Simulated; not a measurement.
# Structure: MoSi₂As₄ bilayer

MoSi₂As₄ bilayer; a = 3.558 Å in the plane. Cell and atoms were relaxed with PBE with D3(BJ) dispersion.

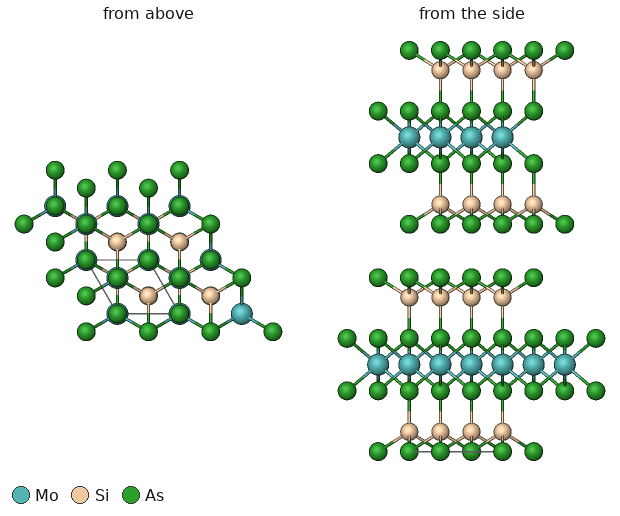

Two layers lie on one another. The gap between them, from the highest nuclei of one to the lowest of the next, measures 3.06 Å, and no bonds cross it. The closest atoms on its two sides are 3.69 Å apart. Each Mo has six As neighbours, 2.54 Å away, at the corners of a trigonal prism. Around each Si lie four As, 2.34 Å away. Seen from above, the lower neighbours of Mo hide right under the upper ones, as in any trigonal prism that stands upright.

Cost of the run (cell relaxation, PBE-D3(BJ), Si2MoAs4, 14 atoms, k-mesh 12×12×1, cutoff 420 eV): 8 min of wall time on 4 threads of Intel Xeon Platinum 8375C at 2.90GHz (Ice Lake), shared host.
